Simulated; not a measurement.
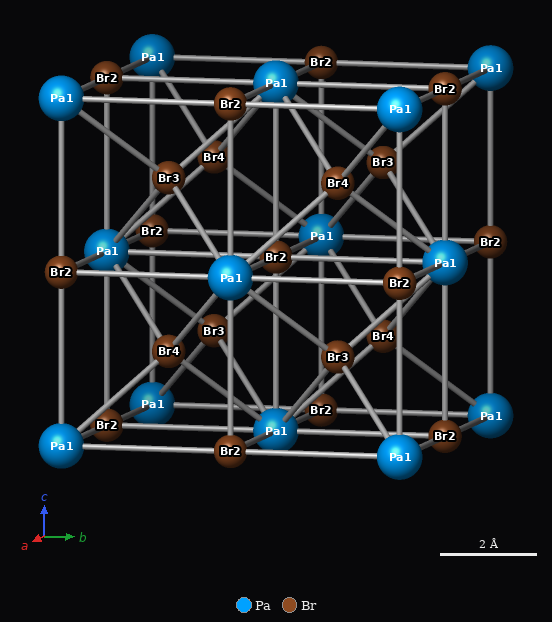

Fig. 1: The input geometry (ball-and-stick view of the cell 4 times as large as that of the calculation, set on its symmetry axes, seen slightly off an axis; atoms are numbered from 1 in the order of the input).

Single-point calculation of PaBr₃

PaBr₃ (Fm-3m, 4 atoms in the cell), computed with DFT LDA+U, scalar-relativistic, plane waves, PAW, Ueff = 4 eV on Pa f, spin-polarised.

The structure was built on a prototype by a generator; it need not be a known phase. Figures and captions count atoms from 1; the log counts them from 0 in places.

Input:
```yaml
crystal:
  lattice:
    - [0.0, 3.6814137769, 3.6814137769]
    - [3.6814137769, 0.0, 3.6814137769]
    - [3.6814137769, 3.6814137769, 0.0]
  atoms:
    - { symbol: Pa, position: [0.0, 0.0, 0.0], spin: 2.02 }
    - { symbol: Br, position: [0.5, 0.5, 0.5] }
    - { symbol: Br, position: [0.25, 0.25, 0.25] }
    - { symbol: Br, position: [0.75, 0.75, 0.75] }
basis:
  ecutwfc: 420
  ecutrho_ratio: 4
kpoints:
  mp_grid: { grid: [4, 4, 4] }
hamiltonian:
  xc: lda
  hubbard: { sites: [{ species: Pa, l: f, u_eff: 4.0 }] }
scf:
  occupations: { method: gaussian, width: 0.05 }
  lower_state_search: "off"
output:
  forces: true
  stress: true
  eigenvalues: true
  populations: true
  hubbard: { sites: [{ species: Pa, l: f }] }
magnetization:
  spin_polarized: true
checkpoint:
  read: start.run
  write: ck
  compress: false
  write_wavefunctions: false
  write_every: 100000
```

Run on 4 threads of Arm Neoverse N1, 16 GiB of memory available, shared host.

Command:
```bash
dft run input.yaml --threads 4 --pin off --max-ram 6144MiB --backend cpu --events-out ev --progress --plain --runs-dir out
```

Output:
```
Warning: checkpoint.read: spin seed differs: saved 0e4addeb8239…, current 9f95b698bbb8…; the loaded state replaces the seed-built initial guess (but the starting_ns of a DFT+U solve that opens without the state's occupation matrices), so the run may converge into the producing seed's basin, or, where the symmetry group that follows from this deck's starting moments and starting_ns does not hold the saved magnetisation, lose that magnetisation at its first build. Where atoms have moved since the state was saved, this difference can also decide whether moments are moved with them. A self-consistent run of this deck without the state starts from its starting moments and, under a DFT+U term, its starting_ns
Pa: projections on atomic orbitals take those of the free atom [Xe 4f14 5d10] 5f2 6s2 6p6 6d1 7s2, of charge +0.00 (hamiltonian.pseudopotentials.projection_atoms); the dataset's partial waves leave at most 6.5e-5 of an orbital's norm unspanned inside its sphere
Br: projections on atomic orbitals take those of the free atom [Ar 3d10] 4s2 4p5, of charge +0.00 (hamiltonian.pseudopotentials.projection_atoms); the dataset's partial waves leave at most 2.8e-6 of an orbital's norm unspanned inside its sphere
band count auto-derived: 27 (N_el = 34.0; filled up to band 17; 23 by the electrons, moments and atoms)
Engine: dft, aarch64-unknown-linux-gnu
Pseudopotentials: kind: paw
Pseudopotential: Pa, paw, valence charge 13, recommended cutoff 420 eV (normal), Pa.paw
Pseudopotential: Br, paw, valence charge 7, recommended cutoff 420 eV (normal), Br.paw
Functional definition: SPW92
  exchange = slater_x
  correlation = pw_c
Crystal: 4 atoms, lattice volume = 99.787 Å³
Basis set: ecut = 420 eV, 1917 PW (Γ)
Bands: 27, of which v1, the nominal top of the filled ones, is band 17 counted from 1 (16 counted from 0)
Symmetry: 16 space group operations
k-points: 13 of 64
Non-local potential: Pa, projectors of the file, l = 0: 3, l = 1: 2, l = 2: 2, l = 3: 3
Non-local potential: Br, projectors of the file, l = 0: 2, l = 1: 2, l = 2: 2
PAW form: soft (Blöchl's): semilocal exchange-correlation on the pseudo side does not see the compensation charge
PAW frozen core: Pa, regenerated for the run's functional, and the local potential with it (the file was generated under x = pbe(κ = 0.804, μ = 0.2195149727645171), c = pbe(β = 0.06672455060314922))
PAW frozen core: Br, regenerated for the run's functional, and the local potential with it (the file was generated under x = pbe(κ = 0.804, μ = 0.2195149727645171), c = pbe(β = 0.06672455060314922))
PAW one-centre angular grid: Pa, 590 points (default); XC on 64 Gauss nodes
PAW one-centre angular grid: Br, 110 points (default); XC on 64 Gauss nodes
Initial density: read from a saved state, or passed on in memory by an earlier SCF of this step, an earlier step, the calling program or the single point that the run made first
Starting moments: Σ|m| = 2.02 μB on 1 of 4 sites; this step starts from the density that it was given
Initial wavefunctions: pseudopotential atomic-orbital guess
Functional: x = slater, c = lda
iter 1 solved again at ethr=8.31e-8 eV; its pass at ethr=3.10e-3 eV (dr2=2.82e-5 eV) is discarded
SCF iter   1: F=—  HF=-21362.941371 eV  |F-HF|=—  |Δ(HF+E_count)|=         —  Δρ=2.39e-6 (↑2.39e-6 ↓6.85e-7)  dr2=4.02e-9  dr2_m=1.57e-9  M=2.000 μB ∫|m|=2.130 μB  β_m=0.30  ethr=8.31e-8  ⟨swp⟩=4.1  Hψ=5897  notcnv=0
eigensolver tolerance schedule: the retry pair's looser diagonalisation over-reported the residual by 7025.23 of it (diagonalisation noise at 0.23 of the residual, at the tolerance the schedule requests for it); recorded, not acted on — ethr = c·dr2/N_el stays at c = 1.0e-1
preconditioner: auto → none  [insulator: Δε(μ)=0.948 eV  Ē_g=11.837 eV  σ=0.050 eV  W_gap=1.00  n_scr=14 (ndim 8)  ℏωp=21.0 eV  f_vac=0.000  D(μ)=0.00/eV (n_scr^D=0)  ε∞_Penn≈4.2]
SCF iter   2: F=-21362.941371 eV  HF=-21362.941371 eV  |F-HF|=9.17e-9  |Δ(HF+E_count)|=   1.88e-8  Δρ=2.06e-6 (↑2.06e-6 ↓4.48e-7)  dr2=1.55e-9  dr2_m=1.35e-9  M=2.000 μB ∫|m|=2.130 μB  ethr=1.18e-11  ⟨swp⟩=7.3  Hψ=3021  notcnv=0
SCF 1 converged in 2 iterations: F = -21362.941371 eV  dr2 = 1.55e-9
  greatest PAW one-centre occupation: 0.985 electrons in one spin orbital (limit 2), on the Pa atom at site 0 (counted from 0), in its partial waves of l = 0
SCF converged after 2 iterations
Magnetization: 2.0000 μB (18.0000 up, 16.0000 down)
Absolute magnetization: 2.1241 μB (∫|ρ↑−ρ↓|, with the PAW one-centre terms)
Spin contamination: 0.0030 ħ² per cell (⟨S²⟩ above its minimum at these occupations)
Per-site moments (μB) at R_I (Å): [(1.83942118036859, 1.3151316142129346), (-0.021612160428790828, 1.3151316142129348), (-0.010964951337030253, 1.3151316142129348), (-0.010964951337030217, 1.3151316142129346)]
Free energy (F): -21362.941371 eV
Harris-Foulkes:  -21362.941371 eV  (|F-HF|=9.17e-9)
Internal energy: -21362.941371 eV  (E = F + TS)
E sigma→0 (E₀):  -21362.941371 eV
Fermi energy:    10.008530 eV
--- Per-component energies (eV) ---
  E_band       = -12.393651
  E_kinetic    = 648.633150
  E_local      = -939.131186  (includes V_loc(G=0)·N_el)
  E_nonlocal   = 437.003558
  E_hartree    = 246.280223
  E_xc         = -1011.192536
  E_vxc        = -485.505479  (∫ρ·V_xc dr)
  E_hubbard    = 0.440124  (on-site DFT+U / exact-exchange correction)
  E_vhub       = -3.506454  (the Hubbard potential's part of the band-sum identity)
  E_paw        = -18591.613212  (= ΣΔE_a)
  E_vpaw       = -162.448022  (= ΣTr[D̂ρ^β])
  E_aug_tail   = 0.000004  (compensation charges beyond the density's cutoff)
  E_ewald      = -2154.253226
  E_core_change = 0.891731  (= ΣΔE_core)
  E_smearing   = -0.000000  (= −TS)
  E_closure    = -0.000000  (closes the sum)
  Σ components = -21362.941371   (vs F -21362.941371, Δ=0.00e0)
--- Forces (eV/Å), atoms counted from 1 ---
  atom   1  Pa    -0.00000000     0.00000000     0.00000000
  atom   2  Br     0.00000000     0.00000000    -0.00000000
  atom   3  Br     0.00000000     0.00000000    -0.00000000
  atom   4  Br     0.00000000     0.00000000    -0.00000000
  max |Σ_I F_I| component: 1.39e-17 eV/Å
--- Stress (GPa, compression-positive) ---
        0.022282       0.000000       0.000000
       -0.000000      -0.032732       0.000000
        0.000000       0.000000       0.022282
  P = ⅓ Tr σ = 0.0039 GPa (0.039 kbar)
--- Band table (eV; the first three rows and the last of 26) ---
  k-point 0 ↑: bands = ["-31.8433", "-8.5927", "-8.5927", "-8.5460", "-6.7189", "-5.3548", "-4.1311", "4.5396", "4.5396", "4.5458", "5.7278", "5.7278", "5.7379", "8.2875", "8.2875", "8.2999", "9.3731", "9.3731", "10.4819", "10.4916", "12.1760", "13.3269", "13.5582", "13.6049", "13.6049", "13.8010", "14.8612"]
  k-point 1 ↑: bands = ["-31.8427", "-8.7589", "-8.6005", "-8.5672", "-6.2901", "-5.4797", "-4.3314", "4.5087", "4.5124", "4.6793", "5.7418", "5.7503", "6.2972", "7.6552", "8.1325", "8.1347", "9.3542", "9.3797", "11.5372", "11.5738", "13.2728", "13.2806", "13.5063", "13.5408", "13.5648", "13.7266", "14.0646"]
  k-point 2 ↑: bands = ["-31.8421", "-8.8911", "-8.6082", "-8.5761", "-5.8772", "-5.5814", "-4.5520", "4.3915", "4.3966", "4.5811", "5.9514", "6.0241", "6.3441", "7.8575", "7.8624", "8.4851", "9.4134", "9.4303", "12.4886", "12.9283", "12.9370", "13.1906", "13.2345", "13.3956", "13.4657", "13.6357", "14.1195"]
  k-point 12 ↓: bands = ["-30.8767", "-8.1967", "-7.8776", "-7.8776", "-5.7064", "-5.2921", "-4.9177", "4.3697", "4.3697", "4.5902", "6.6482", "6.6482", "7.1342", "7.2649", "8.7100", "8.7100", "11.5067", "11.9245", "12.2464", "13.3437", "13.3437", "13.4694", "14.1686", "14.1686", "14.3125", "14.3900", "14.6584"]
Occupation matrices written to [file]
--- Löwdin populations: 4 sites ---
  site symbol       q [e]    m [muB]
     0     Pa     12.5916     2.0647
     1     Br      7.2871    -0.0246
     2     Br      6.9882    -0.0255
     3     Br      6.9882    -0.0255
  spilling = 0.004259 (of n_electrons = 34.000000)
--- Occupation matrices: 1 shell (run DFT+U table (all-electron-ortho-atomic); ε = 1.03e-2) ---
  Pa0 f_5F: site group Oh (m-3m)
  Pa0 f_5F up     Tr n = 2.0875  λ = 0.008 0.019 0.019 0.019 0.038 0.992 0.992  [yz2 0.62 (T2u 1.00) T2u(1.00) | 3× z3 0.33 (T1u 1.00) T1u(1.00) | xyz 1.00 (A2u 1.00) A2u(1.00) | 2× z(x2-y2) 0.50 (T2u 1.00) T2u(1.00)]
  Pa0 f_5F dn     Tr n = 0.1059  λ = 0.007 0.007 0.007 0.016 0.017 0.017 0.034  [6× z3 0.17 (T1u 0.50) T1u(0.50) | xyz 1.00 (A2u 1.00) A2u(1.00)]
  Tr n, λ and their labels are of the run-group-symmetrised matrices; stabiliser: 16 of 96 elements of G0×{1,Θ} (closed), max defect 1.4e-15 at τ = 2.2e-3
```

File populations.tsv:
```
# site	symbol	l	j	q_up	q_dn
# orbitals = lowdin
# n_electrons = 34.000000
# spilling = 0.004259
# projection_atom_Pa: [Xe 4f14 5d10] 5f2 6s2 6p6 6d1 7s2
# projection_atom_Br: [Ar 3d10] 4s2 4p5
0	Pa	0_6S	-	0.992503	0.992958
0	Pa	0_7S	-	0.271842	0.256266
0	Pa	1_6P	-	2.996420	2.995901
0	Pa	2_6D	-	0.979247	0.912075
0	Pa	3_5F	-	2.088134	0.106287
1	Br	0_4S	-	0.952368	0.952240
1	Br	1_4P	-	2.678856	2.703602
2	Br	0_4S	-	0.898750	0.898984
2	Br	1_4P	-	2.582609	2.607903
3	Br	0_4S	-	0.898750	0.898984
3	Br	1_4P	-	2.582609	2.607903
```

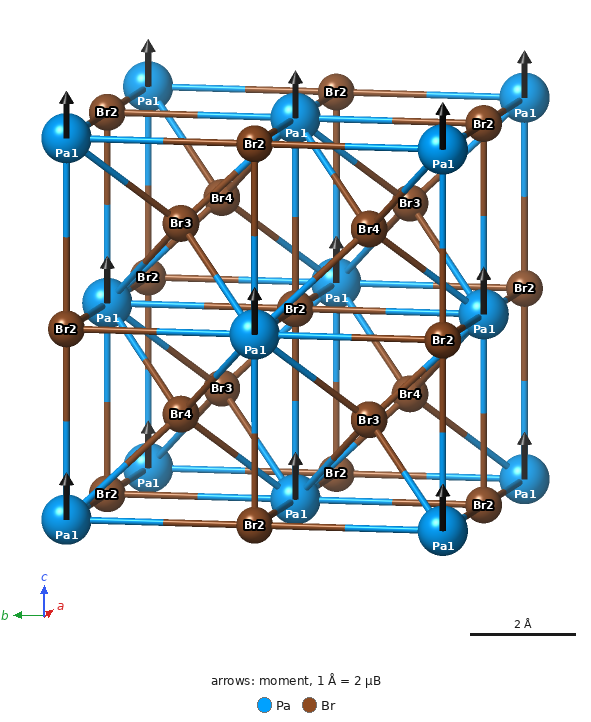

Fig. 2: Magnetic moments of the sites as black arrows (ball-and-stick view of the cell 4 times as large as that of the calculation, set on its symmetry axes, seen at an oblique angle; atoms are numbered from 1 in the order of the input); small moments hardly show. The run is collinear, so the axis drawn is arbitrary. Site moments: Pa1 (1.84 μB). They are counted near the atoms and needn't add up to the moment of the cell.

Summary:

| quantity | value |
| --- | --- |
| outcome | converged |
| space group (tolerance 0.01 Å) | Fm-3m (225) |
| electrons treated | 34 |
| free energy | −21362.9414 eV |
| Fermi energy | 10.009 eV |
| gap on the k-point mesh | 0.95 eV |
| net moment of the cell | 2.00 μB |
| integrated absolute moment | 2.12 μB |
| pressure | 0.00 GPa |
| largest force (length of the vector) | under 0.001 eV/Å |
| wall time | 3.5 s (CPU time 10 s) |
| peak memory | 0.45 GiB |

Warnings of the run: the state was not tested for a lower one. Spin–orbit coupling is left out, which matters for Pa.
